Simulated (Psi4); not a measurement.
Run report: CH$_{3}$Cl$_{2}$Ga, single-point calculation

- system: CH$_{3}$Cl$_{2}$Ga
- method: B3LYP/def2-TZVPP, RKS, dispersion D4 (Psi4 1.11)

The geometry was optimised with PBE0/def2-TZVP.

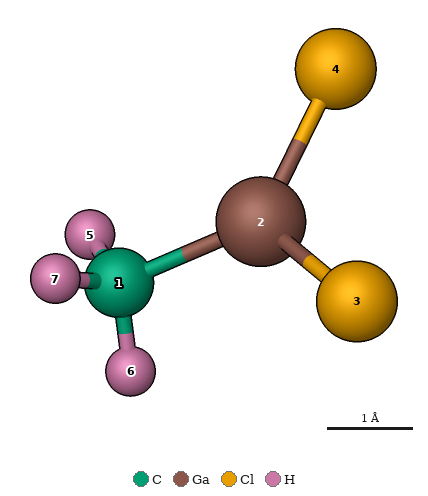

Fig. 1: The input geometry (ball-and-stick view, seen at a tilt; atoms are numbered from 1 in the order of the input). Sticks mark near contacts. Bond lengths as drawn: Cl–Ga 2.14 Å, C–Ga 1.94 Å and C–H 1.09 Å.

### The input (input.dat)
```
memory 4400 mb

molecule {
  C
  Ga 1 1.943204
  Cl 2 2.137293 1 122.88416
  Cl 2 2.137179 1 123.62243 3 -179.76406
  H 1 1.089021 2 110.46072 4 7.12105
  H 1 1.090816 5 109.94127 2 -121.00897
  H 1 1.091532 5 109.48556 6 -118.73856
  symmetry c1
}

set globals {
  scf_type df
  dft_radial_points 99
  dft_spherical_points 590
}

energy('b3lyp-d4/def2-TZVPP')
```

Hardware: 2 threads of Intel Xeon (Granite Rapids), 32 GiB of memory available, shared host.

Command:
```bash
psi4 -n 2 input.dat output.dat
```

### Output
```
Psi4 1.11 release

   => Loading Basis Set <=

    Name: DEF2-TZVPP
    Role: ORBITAL
    Keyword: BASIS

   => B3LYP-D4(BJ,EEQ)ATM: Empirical Dispersion <=

        a1 =       0.408680
        a2 =       4.538071
       alp =      16.000000
        s6 =       1.000000
        s8 =       2.029294
        s9 =       1.000000
        ga =       3.000000
        gc =       2.000000
        wf =       6.000000

         ---------------------------------------------------------
                                   SCF
                              RKS Reference
                        2 Threads,   4196 MiB Core
         ---------------------------------------------------------

  ==> Geometry <==

    Molecular point group: c1
    Full point group: C1

    Geometry (in Angstrom), charge = 0, multiplicity = 1:

       Center              X                  Y                   Z               Mass
    ------------   -----------------  -----------------  -----------------  -----------------
         C            0.001758051632     0.003677914938    -2.278868857299    12.000000000000
         GA           0.001758051632     0.003677914938    -0.335664857299    68.925573500000
         CL           0.001758051632    -1.791156624548     0.824761936479    34.968852682000
         CL          -0.005570354748     1.783301474882     0.847728719408    34.968852682000
         H            0.124072456366     1.016636837236    -2.659552645463     1.007825032230
         H            0.810366369075    -0.631056938103    -2.643757609049     1.007825032230
         H           -0.943328732176    -0.408353499118    -2.637314378860     1.007825032230

  Running in c1 symmetry.

  Rotational constants: A =      0.11893  B =      0.07440  C =      0.04616 [cm^-1]
  Rotational constants: A =   3565.38766  B =   2230.30813  C =   1383.86810 [MHz]
  Nuclear repulsion =  427.018174229050715

  Charge       = 0
  Multiplicity = 1
  Electrons    = 74
  Nalpha       = 37
  Nbeta        = 37

  ==> Algorithm <==

  SCF Algorithm Type is DF.
  DIIS enabled.
  MOM disabled.
  Fractional occupation disabled.
  Guess Type is SAD.
  Energy threshold   = 1.00e-06
  Density threshold  = 1.00e-06
  Integral threshold = 1.00e-12

  ==> Primary Basis <==

  Basis Set: DEF2-TZVPP
    Blend: DEF2-TZVPP
    Number of shells: 73
    Number of basis functions: 205
    Number of Cartesian functions: 232
    Spherical Harmonics?: true
    Max angular momentum: 3

  ==> DFT Potential <==

   => LibXC <=

    Version 7.1.2

   => Composite Functional: B3LYP-D4BJEEQATM <=

    B3LYP-d4bjeeqatm Hyb-GGA Exchange-Correlation Functional

    Deriv               =              1
    GGA                 =           TRUE
    Meta                =          FALSE

    Exchange Hybrid     =           TRUE
    MP2 Hybrid          =          FALSE

   => Exchange Functionals <=

    0.0800   Slater exchange
    0.7200         Becke 88

   => Exact (HF) Exchange <=

    0.2000               HF

   => Correlation Functionals <=

    0.1900   Vosko, Wilk & Nusair (VWN5_RPA)
    0.8100   Lee, Yang & Parr

   => LibXC Density Thresholds  <==

    XC_HYB_GGA_XC_B3LYP:  1.00E-15

   => Molecular Quadrature <=

    Radial Scheme          =       TREUTLER
    Pruning Scheme         =           NONE
    Nuclear Scheme         =       TREUTLER

    Blocking Scheme        =         OCTREE
    BS radius alpha        =              1
    Pruning alpha          =              1
    Radial Points          =             99
    Spherical Points       =            590
    Total Points           =         385342
    Total Blocks           =           2830
    Max Points             =            256
    Max Functions          =            185
    Weights Tolerance      =       1.00E-15

   => Loading Basis Set <=

    Name: (DEF2-TZVPP AUX)
    Role: JKFIT
    Keyword: DF_BASIS_SCF

  ==> Integral Setup <==

  DFHelper Memory: AOs need 0.199 GiB; user supplied 1.600 GiB.
  SCF_SUBTYPE=INCORE selected. In-core MEM_DF algorithm will be used.
  Using in-core AOs.

  ==> MemDFJK: Density-Fitted J/K Matrices <==

    J tasked:                   Yes
    K tasked:                   Yes
    wK tasked:                   No
    Memory [MiB]:              1637
    Algorithm:                 Core
    Schwarz Cutoff:           1E-12
    Mask sparsity (%):       9.1041
    Fitting Condition:        1E-10

   => Auxiliary Basis Set <=

  Basis Set: (DEF2-TZVPP AUX)
    Blend: DEF2-UNIVERSAL-JKFIT
    Number of shells: 179
    Number of basis functions: 651
    Number of Cartesian functions: 830
    Spherical Harmonics?: true
    Max angular momentum: 5

  Cached 100.0% of DFT collocation blocks in 1.474 [GiB].

  Minimum eigenvalue in the overlap matrix is 4.7968932326E-04.
  Reciprocal condition number of the overlap matrix is 6.5920230794E-05.
    Using symmetric orthogonalization.

  ==> Pre-Iterations <==

  SCF Guess: Superposition of Atomic Densities via on-the-fly atomic UHF (no occupation information).

   -------------------------
    Irrep   Nso     Nmo
   -------------------------
     A        205     205
   -------------------------
    Total     205     205
   -------------------------

  ==> Iterations <==

                           Total Energy        Delta E     RMS |[F,P]|

   @DF-RKS iter SAD: -2881.96522053824447   -2.88197e+03   0.00000e+00
   @DF-RKS iter   1: -2883.06984251793028   -1.10462e+00   1.67836e-02 DIIS/ADIIS
   @DF-RKS iter   2: -2826.13995696422171    5.69299e+01   4.94147e-02 DIIS/ADIIS
   @DF-RKS iter   3: -2885.15394691027404   -5.90140e+01   3.42364e-03 DIIS/ADIIS
   @DF-RKS iter   4: -2885.17567333919260   -2.17264e-02   3.47757e-03 DIIS/ADIIS
   @DF-RKS iter   5: -2885.41953583792429   -2.43862e-01   5.75880e-04 DIIS/ADIIS
   @DF-RKS iter   6: -2885.42549082773803   -5.95499e-03   2.04685e-04 DIIS/ADIIS
   @DF-RKS iter   7: -2885.42614176899679   -6.50941e-04   6.95537e-05 DIIS
   @DF-RKS iter   8: -2885.42622138149909   -7.96125e-05   1.53073e-05 DIIS
   @DF-RKS iter   9: -2885.42622446421592   -3.08272e-06   2.94413e-06 DIIS
   @DF-RKS iter  10: -2885.42622455555147   -9.13356e-08   6.30322e-07 DIIS
  Energy and wave function converged.

  ==> Post-Iterations <==

   Electrons on quadrature grid:
      Ntotal   =   74.0000003578 ; deviation = 3.578e-07

    Orbital Energies [Eh]
    ---------------------

    Doubly Occupied:

       1A   -372.599109     2A   -101.512611     3A   -101.512266
       4A    -45.960235     5A    -40.714655     6A    -40.711022
       7A    -40.709919     8A    -10.191277     9A     -9.445804
      10A     -9.445475    11A     -7.204397    12A     -7.204066
      13A     -7.200555    14A     -7.200210    15A     -7.199552
      16A     -7.199237    17A     -5.540105    18A     -3.828991
      19A     -3.821354    20A     -3.818033    21A     -0.888410
      22A     -0.885629    23A     -0.878796    24A     -0.876936
      25A     -0.876168    26A     -0.810406    27A     -0.792186
      28A     -0.714001    29A     -0.462131    30A     -0.435776
      31A     -0.432979    32A     -0.370233    33A     -0.359286
      34A     -0.341970    35A     -0.325133    36A     -0.316515
      37A     -0.313361

    Virtual:

      38A     -0.053459    39A     -0.039772    40A      0.037219
      41A      0.053771    42A      0.088145    43A      0.090022
      44A      0.104051    45A      0.148719    46A      0.162043
      47A      0.171303    48A      0.183243    49A      0.191128
      50A      0.199272    51A      0.219654    52A      0.238383
      53A      0.250272    54A      0.258450    55A      0.259933
      56A      0.306964    57A      0.348185    58A      0.359192
      59A      0.380058    60A      0.386745    61A      0.397674
      62A      0.413376    63A      0.419973    64A      0.425891
      65A      0.436151    66A      0.444187    67A      0.455774
      68A      0.512573    69A      0.522251    70A      0.527929
      71A      0.548586    72A      0.573494    73A      0.577484
      74A      0.596717    75A      0.643291    76A      0.678507
      77A      0.730792    78A      0.794907    79A      0.813673
      80A      0.818281    81A      0.842554    82A      0.879450
      83A      0.902296    84A      0.924862    85A      0.941079
      86A      0.961845    87A      0.974922    88A      1.002774
      89A      1.014888    90A      1.022940    91A      1.077278
      92A      1.090028    93A      1.120484    94A      1.129343
      95A      1.153945    96A      1.210387    97A      1.227258
      98A      1.265153    99A      1.312761   100A      1.410156
     101A      1.425885   102A      1.438231   103A      1.448039
     104A      1.508245   105A      1.526749   106A      1.726631
     107A      1.752062   108A      1.752886   109A      1.765936
     110A      1.835665   111A      1.839526   112A      1.847005
     113A      1.850848   114A      1.886992   115A      1.905608
     116A      1.919303   117A      1.961272   118A      1.998050
     119A      2.084397   120A      2.085355   121A      2.086880
     122A      2.091143   123A      2.091574   124A      2.128677
     125A      2.132014   126A      2.165411   127A      2.180580
     128A      2.195378   129A      2.199027   130A      2.226287
     131A      2.252436   132A      2.253165   133A      2.260652
     134A      2.264937   135A      2.269131   136A      2.301703
     137A      2.437604   138A      2.456816   139A      2.503168
     140A      2.522091   141A      2.552963   142A      2.557118
     143A      2.593650   144A      2.663707   145A      2.713974
     146A      2.781514   147A      2.855611   148A      2.877889
     149A      2.884208   150A      2.917837   151A      2.928473
     152A      3.024106   153A      3.057064   154A      3.111692
     155A      3.272099   156A      3.291371   157A      3.393589
     158A      3.460062   159A      3.479125   160A      3.518625
     161A      3.540120   162A      3.641120   163A      3.824480
     164A      3.826298   165A      3.848713   166A      3.948628
     167A      3.986606   168A      4.049195   169A      4.094909
     170A      4.112995   171A      4.177749   172A      4.239543
     173A      4.268968   174A      4.517773   175A      4.528987
     176A      4.630270   177A      5.034115   178A      5.048575
     179A      5.105847   180A      5.108369   181A      5.149452
     182A      5.275256   183A      5.298272   184A      5.565813
     185A      5.571017   186A      5.659537   187A      8.035869
     188A      8.049156   189A      8.054237   190A      8.057113
     191A      8.128449   192A      8.132613   193A      8.136848
     194A      8.183477   195A      8.186841   196A      8.223183
     197A     10.704168   198A     10.708282   199A     10.736030
     200A     10.739380   201A     11.002761   202A     11.074342
     203A     23.334365   204A     24.779321   205A     25.047457

    Final Occupation by Irrep:
              A
    DOCC [    37 ]
    NA   [    37 ]
    NB   [    37 ]

  @DF-RKS Final Energy: -2885.42622455555147

   => Energetics <=

    Nuclear Repulsion Energy =            427.0181742290507145
    One-Electron Energy =               -4859.9918090357741676
    Two-Electron Energy =                1658.8819012331427984
    DFT Exchange-Correlation Energy =    -111.3241648781442592
    Empirical Dispersion Energy =          -0.0103261038261428
    VV10 Nonlocal Energy =                  0.0000000000000000
    Total Energy =                      -2885.4262245555510162

Computation Completed

Properties will be evaluated at   0.000000,   0.000000,   0.000000 [a0]

Properties computed using the SCF density matrix

 Multipole Moments:

 ------------------------------------------------------------------------------------
     Multipole            Electronic (a.u.)      Nuclear  (a.u.)        Total (a.u.)
 ------------------------------------------------------------------------------------

 L = 1.  Multiply by 2.5417464519 to convert [e a0] to [Debye]
 Dipole X            :          0.0170344           -0.0163483            0.0006861
 Dipole Y            :          0.0407052           -0.0382259            0.0024793
 Dipole Z            :          5.6839200           -6.7786502           -1.0947302
 Magnitude           :                                                    1.0947333

 ------------------------------------------------------------------------------------

	total time  =         10 seconds =       0.17 minutes

    Psi4 run time: 0:00:09.66
```

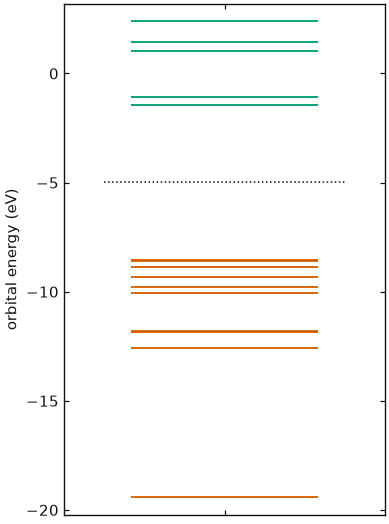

Fig. 2: Orbital energies near the frontier; the dotted line parts filled from empty levels, and levels within 0.02 eV of each other stand side by side. Highest filled −8.53 eV, lowest empty −1.45 eV, 7.08 eV apart.

### Results in brief

```json
{"quantity": "outcome", "value": "converged"}
{"quantity": "total energy", "value": "−2885.426225 hartree"}
{"quantity": "dispersion energy", "value": "−0.010326 hartree"}
{"quantity": "basis functions", "value": "205"}
{"quantity": "HOMO", "value": "−8.53 eV"}
{"quantity": "LUMO", "value": "−1.45 eV"}
{"quantity": "dipole moment", "value": "2.78 D"}
{"quantity": "wall time", "value": "11 s (CPU time 31 s)"}
{"quantity": "peak memory", "value": "2 GiB"}
```
